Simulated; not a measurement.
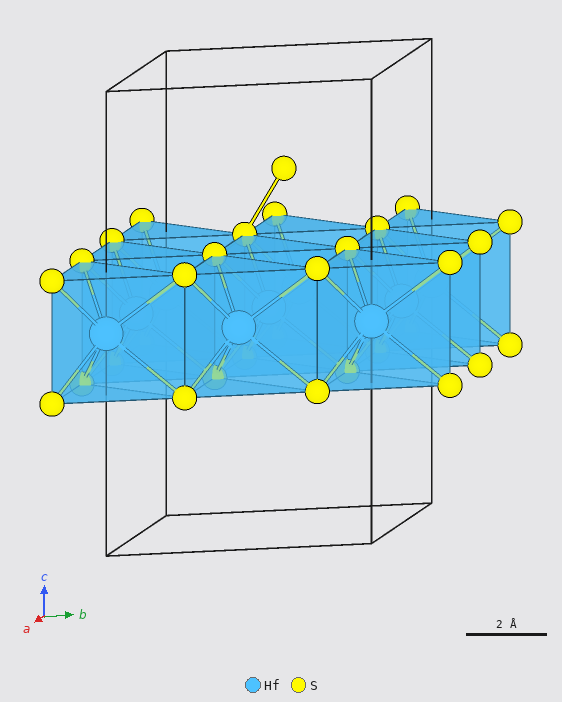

**Figure 1.** The starting structure (polyhedral view of the cell of the calculation, with the vacuum cut short, seen slightly off an axis; polyhedra are completed across the faces of the cell). An atom can appear more than once, as a periodic image.

## Hf$_{4}$S$_{9}$: geometry relaxation (part 1 of 3)

System: Hf$_{4}$S$_{9}$ (slab, 13 atoms in the cell).
Method: DFT PBE+D3(BJ), scalar-relativistic, plane waves, PAW, PAW set soft_1, spin-polarised.

The input holds or restrains some coordinates. Forces given for the steps count only the free coordinates.

The input
```yaml
crystal:
  lattice:
    - [7.025786096, -1.0e-10, 0.0]
    - [-3.5128930479, 6.0845092407, 0.0]
    - [0.0, 0.0, 18.6400024614]
  atoms:
    - { symbol: Hf, position: [0.0, 0.0, 0.2988197691] }
    - { symbol: Hf, position: [0.0, 0.5, 0.2988197691] }
    - { symbol: Hf, position: [0.5, 0.0, 0.2988197691] }
    - { symbol: Hf, position: [0.5, 0.5, 0.2988197691] }
    - { symbol: S, position: [0.1666666667, 0.3333333333, 0.3830472918] }
    - { symbol: S, position: [0.1666666667, 0.8333333333, 0.3830472918] }
    - { symbol: S, position: [0.6666666667, 0.3333333333, 0.3830472918] }
    - { symbol: S, position: [0.6666666667, 0.8333333333, 0.3830472918] }
    - { symbol: S, position: [0.1666666667, 0.3333333333, 0.2145922463] }
    - { symbol: S, position: [0.1666666667, 0.8333333333, 0.2145922463] }
    - { symbol: S, position: [0.6666666667, 0.3333333333, 0.2145922463] }
    - { symbol: S, position: [0.6666666667, 0.8333333333, 0.2145922463] }
    - { symbol: S, position: [0.25, 0.5, 0.4753020141], spin: 2.0 }
basis:
  ecutwfc: 420
kpoints:
  mp_grid: { grid: [6, 6, 1] }
hamiltonian:
  xc: pbe
  pseudopotentials: { kind: paw, paw: { folder: soft_1 } }
  dispersion: d3bj
scf:
  occupations: { method: gaussian, width: 0.05 }
output:
  forces: true
  eigenvalues: true
  populations: true
magnetization:
  spin_polarized: true
relax:
  adjacent_minimum: "off"
  f_tol: 0.025
  max_steps: 16
  constraints:
    - { sites: [0, 1, 2, 3, 4, 5, 6, 7, 8, 9, 10, 11] }
    - { sites: [12], fix: xy }
efield:
  axis: 3
  dipole_correction: true
  ramp_width: 0.04
```

Hardware: 2 threads of Arm Neoverse V1, 24 GiB of memory available, shared host.

Run as:
```bash
dft run input.yaml --threads 2 --pin off --max-ram 6144MiB --backend cpu --events-out ev --progress --plain --runs-dir out
```

Output
```
Engine: dft, aarch64-unknown-linux-gnu
Pseudopotentials: kind: paw
Pseudopotential: Hf, paw, valence charge 26, recommended cutoff 420 eV (normal), [file]
Pseudopotential: S, paw, valence charge 6, recommended cutoff 420 eV (normal), [file]
Functional definition: PBE
  parameter kappa = 0.804
  parameter beta = 0.06672455060314922
  exchange = pbe_x(kappa = kappa, mu = beta*pi^2/3)
  correlation = pbe_c(beta = beta)
Crystal: 13 atoms, lattice volume = 796.831 Å³
Basis set: ecut = 420 eV, 15537 PW (Γ), exchange–correlation on 96×96×250 points (8 copies of the dense FFT grid, shifted against one another)
Bands: 96, of which v1, the nominal top of the filled ones, is band 79 counted from 1 (78 counted from 0)
Symmetry: 2 space group operations
k-points: 13 of 36 (time reversal used)
Non-local potential: Hf, projectors of the file, l = 0: 3, l = 1: 2, l = 2: 2, l = 3: 3
Non-local potential: S, projectors of the file, l = 0: 2, l = 1: 2, l = 2: 1
PAW form: soft (Blöchl's): semilocal exchange-correlation on the pseudo side does not see the compensation charge
PAW one-centre angular grid: Hf, 590 points (default); XC on 64 Gauss nodes
PAW one-centre angular grid: S, 110 points (default); XC on 64 Gauss nodes
Initial density: superposition of atomic densities (neutral atoms: chi_scale 0, normalization atom)
Starting moments: Σ|m| = 2 μB on 1 of 13 sites
Initial wavefunctions: pseudopotential atomic-orbital guess
Functional: x = pbe(κ = 0.804, μ = 0.2195149727645171), c = pbe(β = 0.06672455060314922)
SCF iter   1: F=—  HF=-71027.819476 eV  |F-HF|=—  |Δ(HF+E_count)|=         —  Δρ=1.66e-2 (↑1.66e-2 ↓1.47e-2)  dr2=1.27e1  dr2_m=1.89e-1  M=0.390 μB ∫|m|=1.632 μB  β_m=0.37  ethr=3.10e-3  p=0.000 e·Å  D=7.28e-6 V/Å  ΔV_dip=-0.00 eV  dr2_dipole=3.95e-1  V_vac-E_F(+/−)=6.16/6.16 eV  ⟨swp⟩=7.9  Hψ=11465  notcnv=0  defer=27
Mixer restart at iter 1: flushing history
efield: sawtooth ramp at fractional position 0.8249 (placed from the atoms, in the widest stretch of the axis that holds none; the zero of the levels goes with the place), width 0.0400; the density the first Hamiltonian is built on has a dipole p = 0.000 e·Å; the dipole correction subtracts the counter field D = 7.28e-6 V/Å, which shifts the + side's vacuum level by -0.00 eV against the − side's; the planar-averaged density in the ramp window peaks in size at 3.7e-6 e/Å³
preconditioner: auto → LDOS  [metal: Δε(μ)=0.002 eV  Ē_g=11.332 eV  σ=0.050 eV  W_gap=0.02  n_scr=126 (ndim 8)  ℏωp=14.8 eV  f_vac=0.622  D(μ)=8.30/eV (n_scr^D=38)]
spin=Collinear: LDOS preconditioning applied to the charge; magnetization (m = ρ↑ − ρ↓) channel mixes plain (no charge-response kernel on spin).
SCF iter   2: F=—  HF=-71025.522801 eV  |F-HF|=—  |Δ(HF+E_count)|=    2.30e0  Δρ=1.07e-2 (↑1.07e-2 ↓9.60e-3)  dr2=4.22e0  dr2_m=1.27e-1  M=0.158 μB ∫|m|=1.425 μB  β_m=0.47  ethr=3.10e-3  p=-0.004 e·Å  D=-9.73e-4 V/Å  ΔV_dip=0.02 eV  dr2_dipole=1.29e-1  V_vac-E_F(+/−)=5.96/5.94 eV  ⟨swp⟩=2.3  Hψ=4015  notcnv=0  defer=299
density mixer auto → msr1: a metal under ldos (density of states about μ 0.56 of a free-electron gas's, 126 screened modes)
SCF iter   3: F=—  HF=-71025.003401 eV  |F-HF|=—  |Δ(HF+E_count)|=   5.19e-1  Δρ=4.51e-3 (↑4.19e-3 ↓4.51e-3)  dr2=4.27e-1  dr2_m=3.86e-2  M=0.000 μB ∫|m|=0.975 μB  β_m=0.63  ethr=2.67e-3  p=0.040 e·Å  D=9.19e-3 V/Å  ΔV_dip=-0.17 eV  dr2_dipole=2.28e-3  V_vac-E_F(+/−)=5.74/5.91 eV  ⟨swp⟩=3.0  Hψ=4209  notcnv=0  defer=299
SCF iter   4: F=—  HF=-71025.198528 eV  |F-HF|=—  |Δ(HF+E_count)|=   1.95e-1  Δρ=1.69e-3 (↑1.59e-3 ↓1.69e-3)  dr2=5.27e-2  dr2_m=7.52e-3  M=0.000 μB ∫|m|=0.652 μB  β_m=0.59  ethr=2.71e-4  p=0.005 e·Å  D=1.12e-3 V/Å  ΔV_dip=-0.02 eV  dr2_dipole=3.97e-4  V_vac-E_F(+/−)=5.97/5.99 eV  ⟨swp⟩=3.1  Hψ=5009  notcnv=0  defer=322
SCF iter   5: F=—  HF=-71025.226400 eV  |F-HF|=—  |Δ(HF+E_count)|=         —  Δρ=1.38e-3 (↑1.03e-3 ↓1.38e-3)  dr2=3.86e-2  dr2_m=8.92e-3  M=0.000 μB ∫|m|=0.375 μB  β_m=0.59  ethr=3.34e-5  p=0.006 e·Å  D=1.31e-3 V/Å  ΔV_dip=-0.02 eV  dr2_dipole=6.27e-3  V_vac-E_F(+/−)=5.99/6.02 eV  ⟨swp⟩=2.0  Hψ=4644  notcnv=0  defer=322
SCF iter   6: F=—  HF=-71025.226181 eV  |F-HF|=—  |Δ(HF+E_count)|=   2.19e-4  Δρ=6.03e-4 (↑6.03e-4 ↓5.51e-4)  dr2=2.21e-3  dr2_m=2.03e-3  M=0.000 μB ∫|m|=0.264 μB  β_m=0.69  ethr=2.44e-5  p=-0.013 e·Å  D=-2.98e-3 V/Å  ΔV_dip=0.06 eV  dr2_dipole=9.83e-5  V_vac-E_F(+/−)=6.08/6.03 eV  ⟨swp⟩=2.0  Hψ=3233  notcnv=0  defer=322
SCF iter   7: F=—  HF=-71025.229240 eV  |F-HF|=—  |Δ(HF+E_count)|=   3.06e-3  Δρ=4.05e-4 (↑3.16e-4 ↓4.05e-4)  dr2=2.91e-3  dr2_m=8.35e-4  M=0.000 μB ∫|m|=0.172 μB  β_m=0.69  ethr=1.40e-6  p=-0.016 e·Å  D=-3.57e-3 V/Å  ΔV_dip=0.07 eV  dr2_dipole=5.14e-4  V_vac-E_F(+/−)=6.09/6.02 eV  ⟨swp⟩=3.0  Hψ=5239  notcnv=0  defer=322
SCF iter   8: F=—  HF=-71025.230118 eV  |F-HF|=—  |Δ(HF+E_count)|=   8.78e-4  Δρ=1.64e-4 (↑1.64e-4 ↓1.64e-4)  dr2=3.92e-4  dr2_m=1.76e-4  M=-0.000 μB ∫|m|=0.093 μB  β_m=0.74  ethr=1.40e-6  p=-0.023 e·Å  D=-5.15e-3 V/Å  ΔV_dip=0.10 eV  dr2_dipole=1.23e-4  V_vac-E_F(+/−)=6.11/6.02 eV  ⟨swp⟩=2.0  Hψ=4134  notcnv=0  defer=322
SCF iter   9: F=—  HF=-71025.230518 eV  |F-HF|=—  |Δ(HF+E_count)|=   4.00e-4  Δρ=9.47e-5 (↑9.47e-5 ↓6.11e-5)  dr2=2.83e-4  dr2_m=3.12e-5  M=-0.000 μB ∫|m|=0.044 μB  β_m=0.68  ethr=2.48e-7  p=-0.019 e·Å  D=-4.36e-3 V/Å  ΔV_dip=0.08 eV  dr2_dipole=6.07e-9  V_vac-E_F(+/−)=6.11/6.03 eV  ⟨swp⟩=3.0  Hψ=5036  notcnv=0  defer=322
SCF iter  10: F=—  HF=-71025.230593 eV  |F-HF|=—  |Δ(HF+E_count)|=   7.46e-5  Δρ=2.53e-5 (↑2.53e-5 ↓2.43e-5)  dr2=3.27e-5  dr2_m=1.77e-6  M=-0.000 μB ∫|m|=0.009 μB  β_m=0.68  ethr=1.79e-7  p=-0.020 e·Å  D=-4.59e-3 V/Å  ΔV_dip=0.09 eV  dr2_dipole=8.43e-6  V_vac-E_F(+/−)=6.11/6.02 eV  ⟨swp⟩=2.0  Hψ=4134  notcnv=0  defer=322
SCF iter  11: F=—  HF=-71025.230603 eV  |F-HF|=—  |Δ(HF+E_count)|=   1.03e-5  Δρ=1.40e-5 (↑1.40e-5 ↓1.11e-5)  dr2=6.91e-6  dr2_m=4.42e-7  M=-0.000 μB ∫|m|=0.005 μB  β_m=0.66  ethr=2.07e-8  p=-0.020 e·Å  D=-4.46e-3 V/Å  ΔV_dip=0.08 eV  dr2_dipole=2.16e-7  V_vac-E_F(+/−)=6.11/6.02 eV  ⟨swp⟩=2.1  Hψ=4175  notcnv=0  defer=322
SCF iter  12: F=—  HF=-71025.230605 eV  |F-HF|=—  |Δ(HF+E_count)|=   1.79e-6  Δρ=6.21e-6 (↑6.21e-6 ↓5.65e-6)  dr2=9.81e-7  dr2_m=1.47e-7  M=-0.000 μB ∫|m|=0.003 μB  β_m=0.67  ethr=4.37e-9  p=-0.020 e·Å  D=-4.45e-3 V/Å  ΔV_dip=0.08 eV  dr2_dipole=8.80e-8  V_vac-E_F(+/−)=6.11/6.02 eV  ⟨swp⟩=2.3  Hψ=4150  notcnv=0  defer=322
SCF iter  13: F=-71025.230606 eV  HF=-71025.230606 eV  |F-HF|=1.02e-7  |Δ(HF+E_count)|=   1.17e-6  Δρ=1.93e-6 (↑1.93e-6 ↓1.84e-6)  dr2=8.25e-8  dr2_m=1.47e-8  M=-0.000 μB ∫|m|=0.001 μB  ethr=6.21e-10  p=-0.020 e·Å  D=-4.44e-3 V/Å  ΔV_dip=0.08 eV  dr2_dipole=5.48e-10  V_vac-E_F(+/−)=6.11/6.02 eV  ⟨swp⟩=13.4  Hψ=13072  notcnv=0
WARN: the starting moments were not kept: the SCF closed with an absolute magnetisation of 7.3e-4 μB, where they sum to 2 μB in size (1 site). That is at most 0.1 of that sum. Measured as dr2_m measures the in/out step, that magnetisation stands 2.2e-8 eV from none, at or under the dr2_threshold of 1.6e-5 eV: it is no larger than a step whose dr2_m would equal this threshold. The system may hold no moment; this SCF shows only that its start led to no more than that. To try another start: raise the starting moments (crystal.atoms[].spin, magnetization.per_species, magnetization.initial_magnetization, or on a non-collinear deck that types none of these the spinor_matrix: blocks that start its atoms; where the total moment is fixed, keep their sum and leave initial_magnetization as it is; typed ones take the place of any that the run laid by itself, positive ones on a crystal's lanthanoids without a Hubbard term where scf.initial_density.shell_occupations: [] is typed) or, if the notice of its spin-set hold's release reads "site moments contracting" or "site moments show no strong build", lengthen the hold (scf.mixing.spin_hold: { on: { confirm: 4 } }). Each may lead to a state that holds a moment. A second SCF, from the converged charge density, with the starting moments and any scf.initial_density.shell_occupations laid on it anew, would have followed, and was not run: the deck does not ask for one (magnetization.retry_lost_moments is false, the default). To let it run, set magnetization.retry_lost_moments: true and run the deck again, where that key's refused combinations let it; where memory then withholds it, that run's warning says so.
SCF 1 converged in 13 iterations: F = -71025.230606 eV  dr2 = 8.25e-8
  greatest PAW one-centre occupation: 0.999 electrons in one spin orbital (limit 2), on the Hf atom at site 2 (counted from 0), in its partial waves of l = 0
relax step   1: F+E_penalty+E_count = -71025.23060582 eV  Δ(F+E_penalty+E_count) = +0.000e0 eV  max|allowed force component| = 2.317e-1 eV/Å  Δτ_max = 0.0000 Å  (13 SCF iters, dr2 threshold 1.56e-5 eV, accepted)
Initial density: handed on by an earlier stage of this run
Starting moments: Σ|m| = 2 μB on 1 of 13 sites; this step starts from the density that it was given
Initial wavefunctions: those handed on with the density
iter 1 solved again at ethr=1.24e-6 eV; its pass at ethr=3.10e-3 eV (dr2=1.96e-3 eV) is discarded
```
